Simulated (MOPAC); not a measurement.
# Run report: CH6AlAs, frequency calculation (part 1 of 2)

CH6AlAs, SMILES C[AsH][AlH2], computed with MNDO, closed shell (MOPAC 23.2.5).

The geometry was optimised with MNDO.

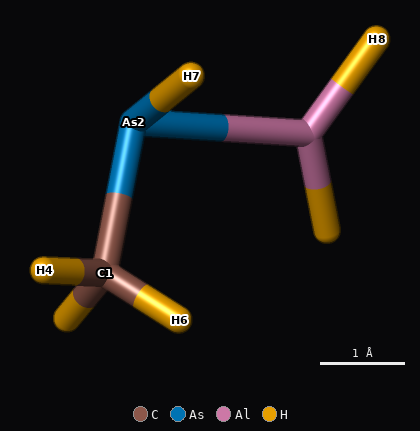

Figure 1. The structure as given in the input (stick view, seen at a tilt; atoms are numbered from 1 in the order of the input). Sticks mark near contacts.

**Input file (mol.mop)**
```
MNDO FORCE THERMO(298,398,100) THREADS=1 AUX(PRECISION=6)
CH6AlAs charge 0
C[AsH][AlH2]
C     -0.444009 +1     1.182578 +1    -0.914242 +1
As     0.450649 +1    -0.530439 +1    -0.978251 +1
Al     0.150946 +1    -1.532786 +1     1.291166 +1
H     -0.109964 +1     1.794641 +1    -1.771145 +1
H     -1.527207 +1     0.986315 +1    -1.018546 +1
H     -0.279968 +1     1.767628 +1     0.008411 +1
H      1.903192 +1    -0.062883 +1    -0.733352 +1
H      1.207720 +1    -2.329239 +1     1.731876 +1
H     -1.036526 +1    -1.267637 +1     1.973355 +1
```

Run on 1 thread of Arm Neoverse N1, 54 GiB of memory available, shared host.

Command:
```bash
mopac mol.mop
```

**Output**
```
MOPAC v23.2.5
MNDO CALCULATION RESULTS

 *  MNDO       - The MNDO Hamiltonian to be used
 *  FORCE      - FORCE CALCULATION SPECIFIED
 *  THREADS=1  - MULTI-THREADING NOT USED
 *  AUX        - OUTPUT AUXILIARY INFORMATION
 *  THERMO     - THERMODYNAMIC QUANTITIES TO BE CALCULATED
MNDO FORCE THERMO(298,398,100) THREADS=1 AUX(PRECISION=6)
 CH6AlAs charge 0
 C[AsH][AlH2]
   ATOM   CHEMICAL          X               Y               Z
  NUMBER   SYMBOL      (ANGSTROMS)     (ANGSTROMS)     (ANGSTROMS)

     1       C         -0.44400900  *   1.18257800  *  -0.91424200  *
     2      As          0.45064900  *  -0.53043900  *  -0.97825100  *
     3      Al          0.15094600  *  -1.53278600  *   1.29116600  *
     4       H         -0.10996400  *   1.79464100  *  -1.77114500  *
     5       H         -1.52720700  *   0.98631500  *  -1.01854600  *
     6       H         -0.27996800  *   1.76762800  *   0.00841100  *
     7       H          1.90319200  *  -0.06288300  *  -0.73335200  *
     8       H          1.20772000  *  -2.32923900  *   1.73187600  *
     9       H         -1.03652600  *  -1.26763700  *   1.97335500  *

          CARTESIAN COORDINATES

    NO.       ATOM           X           Y           Z

     1         C         -0.4440      1.1826     -0.9142
     2        As          0.4506     -0.5304     -0.9783
     3        Al          0.1509     -1.5328      1.2912
     4         H         -0.1100      1.7946     -1.7711
     5         H         -1.5272      0.9863     -1.0185
     6         H         -0.2800      1.7676      0.0084
     7         H          1.9032     -0.0629     -0.7334
     8         H          1.2077     -2.3292      1.7319
     9         H         -1.0365     -1.2676      1.9734

           Empirical Formula: C H6 As Al  =     9 atoms

      MOLECULAR POINT GROUP   :   C1

      RHF CALCULATION, NO. OF DOUBLY OCCUPIED LEVELS = 9

          HEAT OF FORMATION =       9.664883 KCALS/MOLE

          CARTESIAN COORDINATE DERIVATIVES

   NUMBER  ATOM         X            Y            Z

     1       C     -0.002463    -0.000762    -0.000167
     2      As     -0.000760    -0.000385     0.000514
     3      Al     -0.000008    -0.000777    -0.000756
     4       H      0.001546     0.004236     0.000804
     5       H      0.002620    -0.000086    -0.004460
     6       H      0.000312    -0.003040     0.001491
     7       H     -0.000663     0.001073     0.001885
     8       H     -0.000897    -0.000459    -0.000591
     9       H      0.000313     0.000200     0.001280

 DIPOLE           X         Y         Z       TOTAL
 POINT-CHG.     0.538     3.833    -0.144     3.874
 HYBRID        -0.959    -0.076    -0.966     1.363
 SUM           -0.420     3.757    -1.110     3.940

          GRADIENT NORM =   0.00874

          MOLECULAR WEIGHT =  119.96

          ROTATIONAL CONSTANTS IN CM(-1)

          A =    0.34710585   B =    0.09817701   C =    0.07993687

           PRINCIPAL MOMENTS OF INERTIA IN UNITS OF 10**(-40)*GRAM-CM**2

          A =       80.6462   B =      285.1253   C =      350.1857

          ORIENTATION OF MOLECULE IN FORCE CALCULATION

    NO.       ATOM         X         Y         Z

     1          C      -1.8498   -0.5894    0.0120
     2         As       0.0839   -0.5894    0.0120
     3         Al       0.7580    1.8169    0.0120
     4          H      -2.2091   -1.5934   -0.2765
     5          H      -2.1736   -0.3804    1.0485
     6          H      -2.3227    0.1492   -0.6598
     7          H       0.3336   -0.8041   -1.4979
     8          H       1.9380    2.1021   -0.6748
     9          H      -0.0489    2.7238    0.6992

    FIRST DERIVATIVES WILL BE USED IN THE CALCULATION OF SECOND DERIVATIVES

          ESTIMATED TIME TO COMPLETE CALCULATION =        0.21 SECONDS

    FOR POINT-GROUP C1   THERE ARE   1 UNIQUE SYMMETRY FUNCTIONS.

 STEP:   1 TIME =     0.00 SECS, INTEGRAL =      0.00 TIME LEFT: 172799.99
 STEP:   2 TIME =     0.00 SECS, INTEGRAL =      0.01 TIME LEFT: 172799.99
 STEP:   3 TIME =     0.00 SECS, INTEGRAL =      0.01 TIME LEFT: 172799.98
 STEP:   4 TIME =     0.00 SECS, INTEGRAL =      0.02 TIME LEFT: 172799.98
 STEP:   5 TIME =     0.00 SECS, INTEGRAL =      0.02 TIME LEFT: 172799.98
 STEP:   6 TIME =     0.00 SECS, INTEGRAL =      0.02 TIME LEFT: 172799.97
 STEP:   7 TIME =     0.00 SECS, INTEGRAL =      0.03 TIME LEFT: 172799.97
 STEP:   8 TIME =     0.00 SECS, INTEGRAL =      0.03 TIME LEFT: 172799.96
 STEP:   9 TIME =     0.00 SECS, INTEGRAL =      0.04 TIME LEFT: 172799.96
 STEP:  10 TIME =     0.00 SECS, INTEGRAL =      0.04 TIME LEFT: 172799.96
 STEP:  11 TIME =     0.00 SECS, INTEGRAL =      0.04 TIME LEFT: 172799.95
 STEP:  12 TIME =     0.00 SECS, INTEGRAL =      0.05 TIME LEFT: 172799.95
 STEP:  13 TIME =     0.00 SECS, INTEGRAL =      0.05 TIME LEFT: 172799.95
 STEP:  14 TIME =     0.00 SECS, INTEGRAL =      0.05 TIME LEFT: 172799.94
 STEP:  15 TIME =     0.00 SECS, INTEGRAL =      0.06 TIME LEFT: 172799.94
 STEP:  16 TIME =     0.00 SECS, INTEGRAL =      0.06 TIME LEFT: 172799.94
 STEP:  17 TIME =     0.00 SECS, INTEGRAL =      0.06 TIME LEFT: 172799.93
 STEP:  18 TIME =     0.00 SECS, INTEGRAL =      0.07 TIME LEFT: 172799.93
 STEP:  19 TIME =     0.00 SECS, INTEGRAL =      0.07 TIME LEFT: 172799.93
 STEP:  20 TIME =     0.00 SECS, INTEGRAL =      0.07 TIME LEFT: 172799.92
 STEP:  21 TIME =     0.00 SECS, INTEGRAL =      0.08 TIME LEFT: 172799.92
 STEP:  22 TIME =     0.00 SECS, INTEGRAL =      0.08 TIME LEFT: 172799.91
 STEP:  23 TIME =     0.00 SECS, INTEGRAL =      0.09 TIME LEFT: 172799.91
 STEP:  24 TIME =     0.00 SECS, INTEGRAL =      0.09 TIME LEFT: 172799.91
 STEP:  25 TIME =     0.00 SECS, INTEGRAL =      0.09 TIME LEFT: 172799.90
 STEP:  26 TIME =     0.00 SECS, INTEGRAL =      0.10 TIME LEFT: 172799.90
 STEP:  27 TIME =     0.00 SECS, INTEGRAL =      0.10 TIME LEFT: 172799.89

(To convert to Hartree/Bohr^2, multiply by (10^(-21) x N x a0^2)/(4.184 x 627.51) =  0.0642)

           FORCE MATRIX IN MILLIDYNES/ANGSTROM

                  C  1      As  2      Al  3       H  4       H  5       H  6
 ------------------------------------------------------------------------------
     C    1  13.181363
    As    2   1.982778   4.859788
    Al    3   0.172533   0.882429   4.890177
     H    4   5.424878   0.370049   0.053848   6.107375
     H    5   5.387556   0.330701   0.017874   0.583536   6.079140
     H    6   5.389429   0.415573   0.012949   0.597457   0.591530   6.095072
     H    7   0.280860   2.967504   0.126186   0.011788   0.076235   0.017392
     H    8   0.044812   0.124596   2.516642   0.016008   0.003404   0.002238
     H    9   0.019343   0.133761   2.515734   0.005965   0.002297   0.003157

                  H  7       H  8       H  9
 ------------------------------------------
     H    7   3.001450
     H    8   0.013908   2.584287
     H    9   0.028343   0.168203   2.584762

          HEAT OF FORMATION =       9.664883 KCALS/MOLE

          ZERO POINT ENERGY      37.703 KCAL/MOL

           NORMAL COORDINATE ANALYSIS (Total motion = 1 Angstrom)

   Root No.       1         2         3         4         5         6         7         8

                 1 A       2 A       3 A       4 A       5 A       6 A       7 A       8 A

                  75.5     106.8     136.3     274.5     407.4     486.2     588.3     624.8

           1   -0.0008    0.0016    0.0175   -0.0208    0.0034   -0.0150    0.1225    0.0467
           2   -0.0110    0.0141    0.1245   -0.0129    0.0053   -0.0015    0.0044    0.0016
           3    0.0277    0.0112    0.0021    0.0007   -0.0047   -0.0015   -0.0117    0.0021
           4   -0.0013    0.0022    0.0186   -0.0209    0.0032   -0.0003   -0.0286   -0.0057
           5    0.0020   -0.0029   -0.0250   -0.0851   -0.0077   -0.0021   -0.0018   -0.0016
           6   -0.0065   -0.0071    0.0006   -0.0009    0.0027    0.0060    0.0000    0.0035
           7    0.0039   -0.0058   -0.0542    0.0689   -0.0129    0.0196    0.0056   -0.0132
           8   -0.0004   -0.0007   -0.0037    0.2303    0.0055   -0.0070   -0.0016    0.0044
           9    0.0022    0.0123   -0.0025    0.0018    0.0065   -0.0107    0.0016   -0.0231
          10   -0.0010    0.0067   -0.0798   -0.0811    0.0007    0.0299    0.0842    0.0576
          11   -0.0043   -0.0676    0.1748    0.0082    0.0077   -0.0132   -0.0043    0.0045
          12    0.0045    0.2888   -0.0509    0.0026   -0.0103   -0.0182    0.0555   -0.0293
          13    0.0189   -0.0111    0.0403   -0.0139   -0.0308   -0.0689    0.2708   -0.0456
          14   -0.0447    0.3027    0.0972    0.0072    0.0127   -0.0102    0.0106   -0.0050
          15    0.0408   -0.0513    0.0150   -0.0011   -0.0171   -0.0182    0.0410   -0.0255
          16   -0.0193    0.0082    0.0786    0.0201    0.0286   -0.0010   -0.0049    0.0894
          17    0.0067   -0.1736    0.2034    0.0126    0.0066   -0.0133   -0.0172    0.0041
          18    0.0603   -0.1999    0.0451   -0.0010   -0.0220   -0.0239    0.0537   -0.0292
          19   -0.0224   -0.0147    0.0056   -0.0423   -0.0330   -0.0738    0.2469   -0.1563
          20    0.0418    0.0010   -0.0248   -0.1100    0.3490    0.3145    0.0968    0.0676
          21   -0.0156   -0.0103   -0.0015    0.0013   -0.0556   -0.0525    0.0323   -0.0338
          22    0.2101    0.0103   -0.0510    0.0652   -0.0293   -0.0456   -0.0353    0.1400
          23   -0.0807    0.0074    0.0664    0.2260   -0.2267    0.2527    0.0544   -0.0340
          24    0.3233    0.0433    0.0325    0.0047   -0.1229   -0.0117   -0.0450    0.2244
          25   -0.1878   -0.0273   -0.1328    0.0121    0.1343   -0.1652   -0.0469    0.1314
          26    0.0760   -0.0055   -0.0427    0.1729    0.2101   -0.1650   -0.0148   -0.0557
          27   -0.3233   -0.0065   -0.0421    0.0012   -0.0941   -0.0143   -0.0416    0.2263

   Root No.       9        10        11        12        13        14        15        16

                 9 A      10 A      11 A      12 A      13 A      14 A      15 A      16 A

                 644.6     778.4     801.0     854.5    1363.5    1420.7    1430.5    2105.3

           1   -0.0502   -0.0069   -0.0081   -0.0044   -0.0617    0.0070   -0.0056    0.0002
           2   -0.0040    0.0282    0.0399   -0.0040   -0.0046   -0.0451   -0.0132   -0.0001
           3   -0.0067   -0.0002   -0.0032   -0.0561    0.0078    0.0121   -0.0464   -0.0001
           4    0.0061    0.0010    0.0018    0.0046   -0.0010   -0.0000   -0.0001   -0.0000
           5   -0.0018   -0.0037   -0.0039    0.0007   -0.0002    0.0001    0.0000   -0.0001
           6    0.0007   -0.0003    0.0003    0.0071    0.0001   -0.0000    0.0001    0.0000
           7   -0.0058   -0.0064    0.0011   -0.0003   -0.0005    0.0000   -0.0001   -0.0046
           8    0.0024   -0.0130    0.0120   -0.0008    0.0005   -0.0001    0.0000   -0.0146
           9   -0.0141   -0.0006   -0.0011    0.0007   -0.0001    0.0000   -0.0001    0.0000
          10   -0.1170    0.1846    0.2466   -0.1010    0.2832    0.0747    0.1189   -0.0021
          11    0.0073   -0.0411   -0.0542   -0.0015   -0.0815    0.0253   -0.1539    0.0003
          12    0.0493   -0.0092   -0.0083    0.0623   -0.0848   -0.2483    0.3419    0.0001
          13    0.1048   -0.0349   -0.0342    0.2966    0.2882   -0.0367   -0.1230   -0.0004
          14    0.0225   -0.0406   -0.0527    0.0215    0.0614    0.4259    0.0015    0.0000
          15    0.0378    0.0040    0.0065    0.0389    0.0841   -0.0968   -0.0622   -0.0003
          16   -0.0973   -0.1486   -0.2169   -0.1886    0.2690   -0.1227    0.0831   -0.0003
          17    0.0073   -0.0533   -0.0746   -0.0151    0.0854    0.0796    0.3093   -0.0003
          18    0.0429    0.0147    0.0236    0.0664   -0.0973    0.2035    0.2672    0.0004
          19    0.2624    0.0151    0.0143   -0.2904   -0.0146    0.0020    0.0001    0.0000
          20    0.1219   -0.0203    0.0030   -0.0035   -0.0002    0.0002   -0.0010   -0.0013
          21    0.0296    0.0044    0.0018   -0.0441   -0.0022    0.0003   -0.0005   -0.0031
          22    0.0738   -0.0149    0.0269   -0.0022    0.0020   -0.0002    0.0003    0.4143
          23   -0.0049    0.2378   -0.1960    0.0079   -0.0063    0.0008   -0.0008    0.0914
          24    0.1193    0.0774   -0.0368    0.0015    0.0007    0.0000    0.0000   -0.2431
          25    0.0718    0.1798   -0.1059    0.0067   -0.0005   -0.0001   -0.0001   -0.2884
          26   -0.0341    0.2009   -0.1337    0.0097    0.0012   -0.0001   -0.0003    0.3111
          27    0.1257   -0.0531    0.0585   -0.0049    0.0024   -0.0002    0.0008    0.2428

   Root No.      17        18        19        20        21

                17 A      18 A      19 A      20 A      21 A

                2130.5    2256.7    3272.4    3275.3    3340.9

           1   -0.0001    0.0011   -0.0042    0.0018   -0.0235
           2   -0.0000    0.0000    0.0267   -0.0455   -0.0032
           3    0.0000   -0.0004   -0.0471   -0.0261   -0.0008
           4   -0.0000    0.0021    0.0001    0.0000   -0.0002
           5    0.0000   -0.0018    0.0000   -0.0001   -0.0000
           6    0.0000   -0.0126   -0.0001   -0.0000    0.0000
           7   -0.0255   -0.0001   -0.0000    0.0000   -0.0000
           8    0.0080   -0.0003    0.0000   -0.0000    0.0000
           9    0.0176    0.0000   -0.0000   -0.0000   -0.0000
          10    0.0004    0.0015   -0.0383    0.1443    0.0988
          11   -0.0001   -0.0008   -0.0945    0.4020    0.3214
          12   -0.0001   -0.0003   -0.0509    0.1111    0.0923
          13    0.0006    0.0000   -0.1106   -0.0973    0.0740
          14    0.0001   -0.0006    0.0854    0.0483   -0.0587
          15    0.0003   -0.0023    0.3444    0.3195   -0.2849
          16    0.0006    0.0012    0.1951   -0.0700    0.1252
          17    0.0003    0.0008   -0.3116    0.0972   -0.2241
          18   -0.0003   -0.0004    0.2737   -0.1166    0.2021
          19   -0.0002   -0.1679   -0.0008   -0.0007   -0.0001
          20   -0.0001    0.1370    0.0001    0.0000    0.0000
          21   -0.0005    0.9491    0.0006    0.0006   -0.0001
          22    0.4081    0.0027   -0.0000    0.0001    0.0001
          23    0.1023    0.0004   -0.0002    0.0003   -0.0001
          24   -0.2364   -0.0024    0.0001   -0.0001    0.0000
          25    0.2769   -0.0012    0.0001   -0.0001    0.0001
          26   -0.3165    0.0023   -0.0002    0.0003   -0.0000
          27   -0.2372    0.0007    0.0001    0.0000   -0.0000

           MASS-WEIGHTED COORDINATE ANALYSIS (NORMAL COORDINATES)

   Root No.       1         2         3         4         5         6         7         8

                 1 A       2 A       3 A       4 A       5 A       6 A       7 A       8 A

                  75.5     106.8     136.3     274.5     407.4     486.2     588.3     624.8

           1   -0.0050    0.0107    0.0884   -0.0481    0.0221   -0.1027    0.6582    0.3309
           2   -0.0664    0.0936    0.6268   -0.0299    0.0347   -0.0101    0.0236    0.0112
           3    0.1674    0.0743    0.0104    0.0017   -0.0303   -0.0105   -0.0626    0.0151
           4   -0.0191    0.0364    0.2336   -0.1209    0.0517   -0.0046   -0.3834   -0.1000
           5    0.0297   -0.0474   -0.3144   -0.4912   -0.1247   -0.0366   -0.0243   -0.0280
           6   -0.0975   -0.1175    0.0074   -0.0049    0.0445    0.1017    0.0000    0.0621
           7    0.0356   -0.0574   -0.4090    0.2387   -0.1266    0.2003    0.0449   -0.1399
           8   -0.0034   -0.0074   -0.0280    0.7975    0.0534   -0.0720   -0.0129    0.0465
           9    0.0202    0.1224   -0.0187    0.0061    0.0637   -0.1094    0.0129   -0.2454
          10   -0.0018    0.0128   -0.1164   -0.0543    0.0013    0.0591    0.1310    0.1182
          11   -0.0076   -0.1304    0.2550    0.0055    0.0146   -0.0261   -0.0067    0.0092
          12    0.0078    0.5567   -0.0743    0.0017   -0.0195   -0.0359    0.0864   -0.0601
          13    0.0331   -0.0215    0.0588   -0.0093   -0.0582   -0.1363    0.4214   -0.0936
          14   -0.0783    0.5833    0.1417    0.0048    0.0239   -0.0203    0.0164   -0.0103
          15    0.0714   -0.0988    0.0219   -0.0007   -0.0324   -0.0360    0.0637   -0.0523
          16   -0.0338    0.0159    0.1147    0.0134    0.0540   -0.0021   -0.0077    0.1833
          17    0.0118   -0.3345    0.2967    0.0084    0.0124   -0.0263   -0.0268    0.0083
          18    0.1056   -0.3853    0.0657   -0.0007   -0.0416   -0.0473    0.0836   -0.0599
          19   -0.0393   -0.0283    0.0082   -0.0283   -0.0623   -0.1459    0.3842   -0.3206
          20    0.0733    0.0018   -0.0362   -0.0736    0.6595    0.6220    0.1507    0.1387
          21   -0.0273   -0.0199   -0.0022    0.0009   -0.1051   -0.1038    0.0502   -0.0694
          22    0.3680    0.0199   -0.0745    0.0437   -0.0554   -0.0901   -0.0549    0.2872
          23   -0.1413    0.0143    0.0968    0.1512   -0.4283    0.4999    0.0846   -0.0697
          24    0.5663    0.0834    0.0474    0.0031   -0.2322   -0.0232   -0.0701    0.4603
          25   -0.3289   -0.0527   -0.1937    0.0081    0.2538   -0.3268   -0.0730    0.2694
          26    0.1331   -0.0106   -0.0623    0.1157    0.3969   -0.3263   -0.0230   -0.1142
          27   -0.5662   -0.0125   -0.0614    0.0008   -0.1779   -0.0282   -0.0647    0.4641

   Root No.       9        10        11        12        13        14        15        16

                 9 A      10 A      11 A      12 A      13 A      14 A      15 A      16 A

                 644.6     778.4     801.0     854.5    1363.5    1420.7    1430.5    2105.3
```

The MOPAC run behind this (9 atoms in its input) took 0.14 s of wall time on one thread of Arm Neoverse N1. The machine was shared, so the time is rough.
